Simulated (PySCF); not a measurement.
## NMR shielding calculation, with input and output: C6H6BrNO

C6H6BrNO, SMILES CC(=O)c1ccc(Br)[nH]1, computed with GIAO PBE0/pcSseg-1 NMR shielding, non-relativistic, IEF-PCM chloroform (PySCF 2.14.0).

The geometry comes from this level: GFN2-xTB. Figures and captions count atoms from 1; the log counts them from 0 in places.

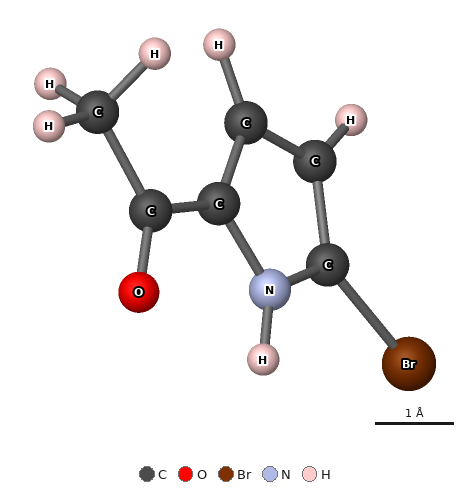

*The structure as given in the input (ball-and-stick view, seen at a tilt).*

Bond lengths as drawn: Br–C 1.87 Å, C–C 1.38 to 1.51 Å, C–H 1.07 to 1.09 Å, C–N 1.35 to 1.37 Å, C–O 1.22 Å and H–N 1.01 Å.

## Input file
```
{"job": {"xc": "PBE0", "basis": "pcSseg-1", "solvent": "chloroform", "kind": "nmr", "pop": false}, "charge": 0, "multiplicity": 1}
C     -2.366876    -0.010342    -0.619626
C     -1.415738     0.133135     0.539850
O     -1.781830     0.321407     1.684089
C      0.000093     0.033229     0.215307
C      0.687350    -0.172211    -0.971128
C      2.054608    -0.175476    -0.677551
C      2.161765     0.028707     0.682031
Br     3.695582     0.138783     1.752615
N      0.931472     0.153194     1.212322
H     -2.166331     0.762625    -1.357920
H     -3.390058     0.079380    -0.265757
H     -2.227286    -0.979735    -1.092386
H      0.254594    -0.305694    -1.942064
H      2.868184    -0.308564    -1.361491
H      0.690058     0.309550     2.179797
```

The first line tells a small driver script what to run in PySCF; the rest is the geometry in Å.

Run on 1 CPU thread, shared host.

Command:
```bash
OMP_NUM_THREADS=1 python <driver script> task.json out
```

## Output
```
coarse grid: 63544 points
cycle   1  E = -2935.2124382885  dE =  5.958e-01  |g| = 1.068e+00  |ddm| = 3.984e+00
cycle   2  E = -2934.8633838965  dE =  3.491e-01  |g| = 1.598e+00  |ddm| = 2.798e+00
cycle   3  E = -2935.3394302890  dE = -4.760e-01  |g| = 3.539e-01  |ddm| = 2.332e+00
cycle   4  E = -2935.3605356439  dE = -2.111e-02  |g| = 9.109e-02  |ddm| = 3.424e-01
cycle   5  E = -2935.3619742666  dE = -1.439e-03  |g| = 3.073e-02  |ddm| = 1.027e-01
cycle   6  E = -2935.3621844484  dE = -2.102e-04  |g| = 1.125e-02  |ddm| = 3.449e-02
cycle   7  E = -2935.3622119041  dE = -2.746e-05  |g| = 2.430e-03  |ddm| = 1.086e-02
cycle   8  E = -2935.3622131932  dE = -1.289e-06  |g| = 7.910e-04  |ddm| = 2.938e-03
final grid: 134760 points
cycle   9  E = -2935.3622232260  dE =  1.655e-07  |g| = 1.311e-03  |ddm| = 2.807e-03
cycle  10  E = -2935.3622224614  dE =  7.646e-07  |g| = 2.379e-03  |ddm| = 2.828e-03
cycle  11  E = -2935.3622235775  dE = -1.116e-06  |g| = 2.222e-04  |ddm| = 1.993e-03
cycle  12  E = -2935.3622235876  dE = -1.017e-08  |g| = 2.135e-05  |ddm| = 2.283e-04
cycle  13  E = -2935.3622235877  dE = -9.322e-11  |g| = 6.444e-06  |ddm| = 2.728e-05
```

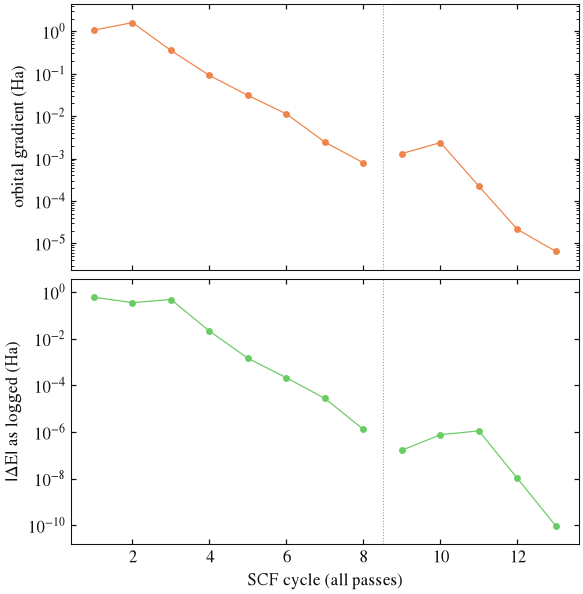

*Convergence of the self-consistent field: orbital gradient and size of the energy change against the SCF cycle. The dotted line marks the change from a coarse to the final integration grid.*

The first 8 cycles use a coarse grid, the final grid takes over at cycle 9, and the field converges after 13 cycles in all.

```
converged SCF energy = -2935.3622235877

GIAO shielding tensors (ppm)
atom      isotropic    diamagn.    paramagn.     s11        s22        s33       span
  0 C      159.228     253.209     -93.981    142.315    142.419    192.949     50.634
  1 C       -5.247     244.335    -249.582    -90.995    -27.862    103.117    194.112
  2 O     -216.424     400.990    -617.414   -703.525   -305.760    360.013   1063.537
  3 C       49.879     257.663    -207.785     -0.610     28.022    122.224    122.834
  4 C       64.777     251.631    -186.854     -6.444     36.026    164.747    171.191
  5 C       68.027     252.461    -184.434     -5.520     62.178    147.424    152.945
  6 C       60.125     250.074    -189.949     -6.024     81.413    104.988    111.012
  7 Br    2139.902    3119.164    -979.262   1599.601   1882.640   2937.465   1337.863
  8 N       80.763     329.279    -248.516    -15.139     93.185    164.245    179.384
  9 H       28.834      29.876      -1.041     24.854     29.173     32.475      7.621
 10 H       29.631      27.636       1.995     25.823     27.954     35.117      9.295
 11 H       28.834      29.881      -1.047     24.852     29.180     32.471      7.620
 12 H       24.495      32.832      -8.338     21.600     24.983     26.901      5.301
 13 H       25.118      30.972      -5.854     21.266     25.563     28.525      7.259
 14 H       22.633      33.221     -10.588     14.786     24.525     28.589     13.803
```

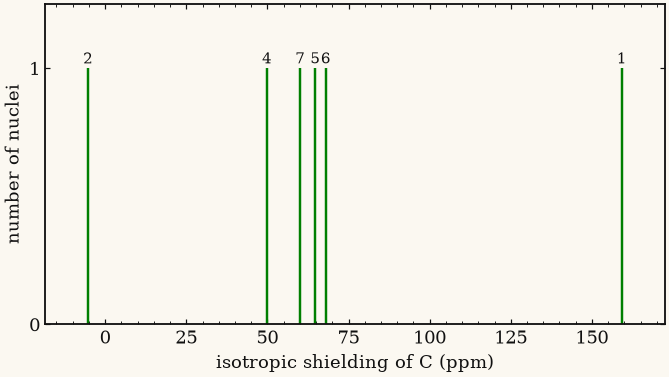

*Isotropic shieldings of the carbon nuclei in this fixed geometry, labelled by atom number; shielding grows to the right, so chemical shift grows to the left.*

The least shielded is C2 (−5.2 ppm), the most shielded C1 (159.2 ppm).

## Results in brief

```tsv
quantity	value
outcome	converged
total energy	−2935.362224 hartree
HOMO	−6.65 eV
LUMO	−1.34 eV
dipole moment	2.60 D
isotropic shielding, C	−5.2 to 159.2 ppm
isotropic shielding, O	−216.4 ppm
isotropic shielding, Br	2139.9 ppm
isotropic shielding, N	80.8 ppm
isotropic shielding, H	22.6 to 29.6 ppm
wall time	36 s
peak memory	1.1 GiB
```

## Notes

Spin–orbit coupling is left out, which matters for the heavy atoms.

Hardware: one thread of Arm Neoverse V2. The machine was shared with other jobs.
